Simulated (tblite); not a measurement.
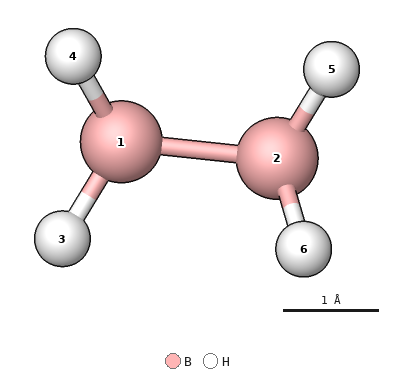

Figure 1. The starting structure (ball-and-stick view, seen at a tilt; atoms are numbered from 1 in the order of the input). Bond lengths as drawn: B–B 1.65 Å and B–H 1.18 to 1.21 Å.

# Geometry relaxation of B$_{2}$H$_{4}$ (charge −1)

The run: geometry relaxation of B$_{2}$H$_{4}$, charge −1, multiplicity 2, SMILES B[BH2-]. Method and program: GFN2-xTB geometry optimisation, gas phase (tblite 0.8.0).

## The input
```
{"job": {"kind": "relax", "xc": "GFN2-xTB", "basis": "xTB"}, "charge": -1, "multiplicity": 2}
B     -0.792700     0.063600    -0.253400
B      0.847300    -0.068900    -0.363000
H     -1.377400    -0.966400    -0.096600
H     -1.287200     1.004500     0.322000
H      1.416400     0.919800    -0.045600
H      1.199800    -0.948600     0.393500
```

The first line tells a small driver script what to run in tblite; the rest is the geometry in Å.

Machine: 1 CPU thread, shared host.

Run as:
```bash
OMP_NUM_THREADS=1 python <driver script> task.json out
```

## Output
```
step      E/eV     max force
  0    -124.42595    2.424
  1    -124.57036    1.654
  2    -124.73433    2.204
  3    -124.86173    1.992
  4    -125.14313    0.827
  5    -125.17863    0.772
  6    -125.27201    0.894
  7    -125.30256    0.775
  8    -125.31882    0.372
  9    -125.32729    0.331
 10    -125.33084    0.188
 11    -125.33286    0.161
 12    -125.33501    0.200
 13    -125.33885    0.364
 14    -125.34362    0.420
 15    -125.34798    0.305
 16    -125.35097    0.136
 17    -125.35286    0.159
 18    -125.35446    0.185
 19    -125.35599    0.158
 20    -125.35680    0.078
 21    -125.35705    0.030
 22    -125.35712    0.026
 23    -125.35717    0.023
 24    -125.35722    0.023
 25    -125.35725    0.020
 26    -125.35727    0.012
 27    -125.35728    0.007
```

## Trajectory as extended XYZ (Å, eV, eV/Å), 16 of the 28 frames kept, from step=0 to step=27
```
6
Properties=species:S:1:pos:R:3:forces:R:3 step=0 energy=-124.42595
B    -0.7927    0.0636   -0.2534    1.5590  -0.3830   0.1080
B     0.8473   -0.0689   -0.3630   -2.0090   0.3630   1.3060
H    -1.3774   -0.9664   -0.0966   -0.7960  -0.2910  -0.0550
H    -1.2872    1.0045    0.3220   -0.4000   0.2680  -0.4440
H     1.4164    0.9198   -0.0456    0.9790   0.7110  -0.3250
H     1.1998   -0.9486    0.3935    0.6670  -0.6670  -0.5900
6
Properties=species:S:1:pos:R:3:forces:R:3 step=2 energy=-124.73433
B    -0.7413    0.0432   -0.2378   -2.1020  -0.0450   0.6610
B     0.7691   -0.0440   -0.2822    1.8400   0.2920   1.1770
H    -1.4188   -0.9769   -0.1019   -0.3090   0.1240  -0.1660
H    -1.3074    1.0151    0.2910   -0.2120  -0.0400  -0.6320
H     1.4667    0.9512   -0.0677    0.2950  -0.0430  -0.3710
H     1.2379   -0.9847    0.3556    0.4880  -0.2880  -0.6700
6
Properties=species:S:1:pos:R:3:forces:R:3 step=4 energy=-125.14313
B    -0.8012    0.0081   -0.1561    0.1200   0.3510   0.7000
B     0.7704    0.0169   -0.0482    0.6670  -0.4820  -0.0840
H    -1.5212   -0.9882   -0.1248    0.0080   0.2010  -0.1070
H    -1.3721    1.0354    0.1842   -0.5310   0.0090  -0.3940
H     1.5783    1.0018   -0.1324   -0.4580  -0.6000   0.1550
H     1.3521   -1.0700    0.2340    0.1930   0.5220  -0.2700
6
Properties=species:S:1:pos:R:3:forces:R:3 step=5 energy=-125.17863
B    -0.8021    0.0132   -0.1456    0.3950   0.2240   0.6240
B     0.7823    0.0101   -0.0484    0.1730  -0.3480  -0.0810
H    -1.5214   -0.9854   -0.1264    0.0040   0.1960  -0.0860
H    -1.3799    1.0356    0.1781   -0.5140   0.0720  -0.3550
H     1.5721    0.9934   -0.1304   -0.3330  -0.5000   0.1390
H     1.3553   -1.0629    0.2296    0.2740   0.3560  -0.2410
6
Properties=species:S:1:pos:R:3:forces:R:3 step=7 energy=-125.30256
B    -0.7884    0.0302   -0.0381    0.1960  -0.0970   0.1570
B     0.8159   -0.0133    0.0202   -0.7430   0.0470  -0.2150
H    -1.5524   -0.9622   -0.1444    0.3040   0.2790   0.1030
H    -1.4640    1.0491    0.0956   -0.0110  -0.0120  -0.1670
H     1.5669    0.9479   -0.1340   -0.0330  -0.0550   0.1700
H     1.4283   -1.0476    0.1576    0.2870  -0.1630  -0.0480
6
Properties=species:S:1:pos:R:3:forces:R:3 step=9 energy=-125.32729
B    -0.7820    0.0325   -0.0115   -0.3280   0.0060  -0.0430
B     0.7962   -0.0209    0.0123    0.0480  -0.0370  -0.0340
H    -1.5374   -0.9425   -0.1412    0.1550   0.0630   0.1350
H    -1.4778    1.0492    0.0745    0.1040  -0.0130  -0.0930
H     1.5565    0.9323   -0.1224   -0.0310   0.0630   0.1180
H     1.4507   -1.0464    0.1452    0.0520  -0.0810  -0.0820
6
Properties=species:S:1:pos:R:3:forces:R:3 step=11 energy=-125.33286
B    -0.7919    0.0332   -0.0092    0.0250   0.0510  -0.0580
B     0.7901   -0.0243    0.0069    0.0850  -0.0440   0.0200
H    -1.5265   -0.9362   -0.1329   -0.0430  -0.1070   0.1120
H    -1.4756    1.0495    0.0658    0.0240   0.0600  -0.0740
H     1.5523    0.9324   -0.1129   -0.0490   0.0480   0.0990
H     1.4578   -1.0507    0.1391   -0.0420  -0.0070  -0.0990
6
Properties=species:S:1:pos:R:3:forces:R:3 step=13 energy=-125.33885
B    -0.7999    0.0379   -0.0093    0.3580  -0.0500  -0.0460
B     0.7911   -0.0310    0.0085   -0.0970   0.0530   0.0070
H    -1.5213   -0.9396   -0.1123   -0.1290  -0.1010   0.0910
H    -1.4731    1.0569    0.0448   -0.0210   0.0720  -0.0570
H     1.5447    0.9376   -0.0930   -0.0320  -0.0030   0.0870
H     1.4647   -1.0578    0.1181   -0.0790   0.0300  -0.0810
6
Properties=species:S:1:pos:R:3:forces:R:3 step=14 energy=-125.34362
B    -0.8010    0.0411   -0.0119    0.3980  -0.1320  -0.0250
B     0.7917   -0.0360    0.0095   -0.1490   0.1230  -0.0100
H    -1.5189   -0.9455   -0.0904   -0.1360  -0.0260   0.0710
H    -1.4698    1.0650    0.0245   -0.0180   0.0230  -0.0480
H     1.5365    0.9428   -0.0720   -0.0040  -0.0440   0.0730
H     1.4678   -1.0635    0.0971   -0.0900   0.0560  -0.0610
6
Properties=species:S:1:pos:R:3:forces:R:3 step=16 energy=-125.35097
B    -0.7920    0.0397   -0.0200    0.0330  -0.1250   0.0200
B     0.7910   -0.0380    0.0078   -0.0140   0.1100  -0.0230
H    -1.5195   -0.9545   -0.0519   -0.0650   0.1120   0.0280
H    -1.4613    1.0757   -0.0072    0.0430  -0.1240  -0.0370
H     1.5231    0.9492   -0.0352    0.0620  -0.0530   0.0410
H     1.4649   -1.0682    0.0635   -0.0590   0.0790  -0.0290
6
Properties=species:S:1:pos:R:3:forces:R:3 step=18 energy=-125.35446
B    -0.7859    0.0316   -0.0214   -0.1820   0.0240   0.0240
B     0.7908   -0.0316    0.0074    0.0820  -0.0280  -0.0230
H    -1.5261   -0.9515   -0.0383   -0.0190   0.0640   0.0130
H    -1.4562    1.0710   -0.0197    0.0510  -0.1290  -0.0270
H     1.5241    0.9486   -0.0216    0.0790   0.0140   0.0270
H     1.4596   -1.0642    0.0505   -0.0100   0.0540  -0.0150
6
Properties=species:S:1:pos:R:3:forces:R:3 step=20 energy=-125.35680
B    -0.7882    0.0269   -0.0179   -0.0420   0.0660   0.0030
B     0.7917   -0.0288    0.0086    0.0110  -0.0530  -0.0230
H    -1.5338   -0.9459   -0.0226   -0.0230  -0.0250   0.0050
H    -1.4519    1.0623   -0.0386   -0.0090  -0.0240  -0.0030
H     1.5292    0.9493   -0.0049    0.0430   0.0230   0.0130
H     1.4594   -1.0599    0.0322    0.0200   0.0110   0.0040
6
Properties=species:S:1:pos:R:3:forces:R:3 step=22 energy=-125.35712
B    -0.7899    0.0288   -0.0161    0.0160   0.0020  -0.0080
B     0.7919   -0.0306    0.0085   -0.0100   0.0050  -0.0170
H    -1.5356   -0.9458   -0.0188   -0.0130  -0.0110   0.0060
H    -1.4527    1.0611   -0.0438   -0.0230   0.0110   0.0040
H     1.5310    0.9499   -0.0005    0.0180  -0.0050   0.0080
H     1.4616   -1.0594    0.0276    0.0130  -0.0020   0.0070
6
Properties=species:S:1:pos:R:3:forces:R:3 step=23 energy=-125.35717
B    -0.7899    0.0294   -0.0162    0.0080  -0.0140  -0.0100
B     0.7919   -0.0309    0.0078   -0.0040   0.0160  -0.0120
H    -1.5361   -0.9461   -0.0188   -0.0050   0.0010   0.0060
H    -1.4535    1.0611   -0.0437   -0.0200   0.0110   0.0040
H     1.5318    0.9498   -0.0003    0.0110  -0.0100   0.0070
H     1.4621   -1.0592    0.0280    0.0080  -0.0040   0.0050
6
Properties=species:S:1:pos:R:3:forces:R:3 step=25 energy=-125.35725
B    -0.7899    0.0296   -0.0174   -0.0120  -0.0130  -0.0100
B     0.7919   -0.0305    0.0052    0.0100   0.0130   0.0020
H    -1.5372   -0.9466   -0.0184    0.0100   0.0120   0.0050
H    -1.4555    1.0611   -0.0425   -0.0080   0.0020   0.0020
H     1.5341    0.9490    0.0004   -0.0010  -0.0100   0.0020
H     1.4628   -1.0587    0.0295    0.0000  -0.0030  -0.0010
6
Properties=species:S:1:pos:R:3:forces:R:3 step=27 energy=-125.35728
B    -0.7901    0.0292   -0.0186   -0.0020   0.0050  -0.0050
B     0.7921   -0.0299    0.0042    0.0020  -0.0020   0.0060
H    -1.5371   -0.9463   -0.0173    0.0060   0.0030   0.0020
H    -1.4561    1.0612   -0.0424   -0.0040  -0.0040   0.0010
H     1.5347    0.9485    0.0015    0.0010  -0.0020  -0.0010
H     1.4628   -1.0587    0.0295   -0.0030   0.0000  -0.0020
```

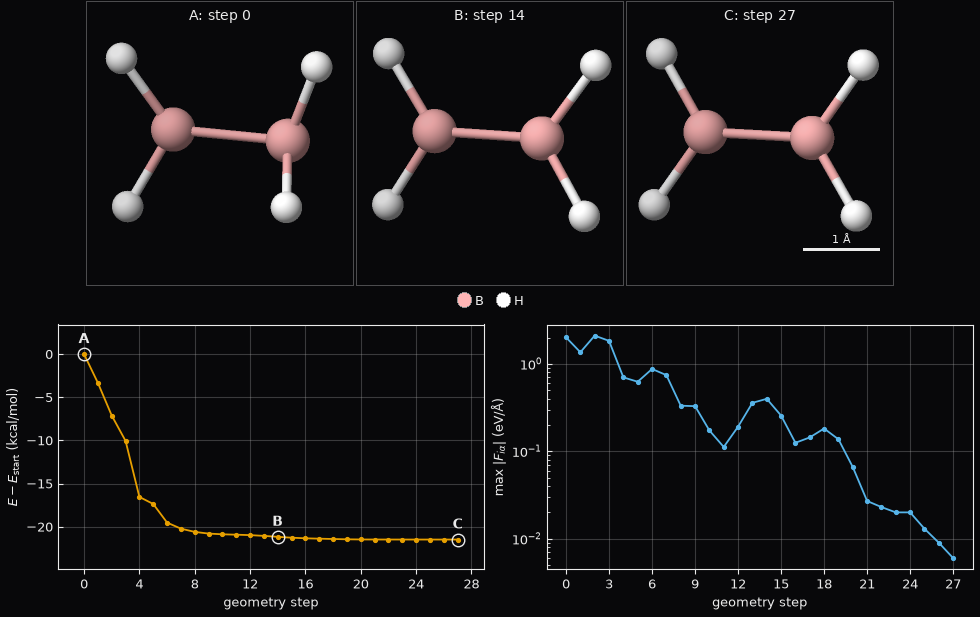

Figure 2. Frames of the relaxation (ball-and-stick view, seen at a tilt) above the curves, on which the letters mark them (steps are counted from 0).

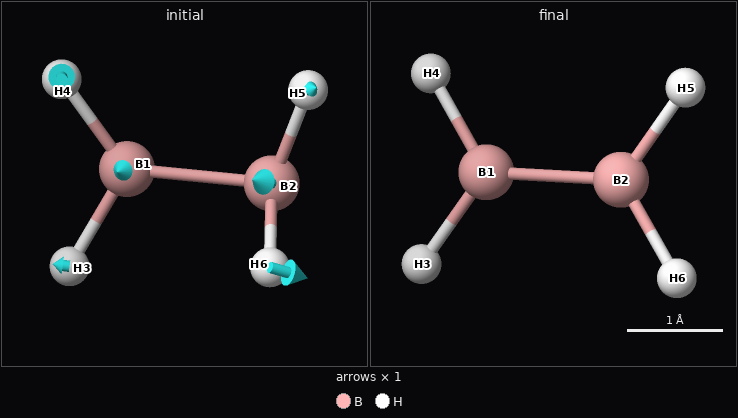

Figure 3. Before (left) and after (right) the relaxation, at one scale (ball-and-stick view, seen at a tilt). The teal arrows give the displacements, at true length. Over 27 geometry steps the energy falls by 21.5 kcal/mol. Largest force component: 2 eV/Å at the start, 0.006 eV/Å at the end. The atom that moves furthest after the best rigid fit is H6 (0.47 Å). Largest moves by element: H 0.47 Å, B 0.37 Å. Distances before and after: B1–B2 1.649 → 1.583 Å, B2–H5 1.184 → 1.228 Å, B1–H3 1.195 → 1.229 Å, B1–H4 1.209 → 1.228 Å. Among the angles that change: B1–B2–H6 107.8° → 125.2°, B1–B2–H5 113.1° → 125.1°, B2–B1–H3 115.2° → 125.3°. (Atoms are counted from 1 in the order of the input.)

## Summary

| quantity | value |
| --- | --- |
| outcome | converged |
| total energy | −125.3573 eV |
| peak memory | 0.19 GiB |

Run time: the GFN2-xTB geometry optimisation behind this (6 atoms in its input) took 0.04 s on one thread of Arm Neoverse V2. The machine was shared with other jobs, which can slow a run.
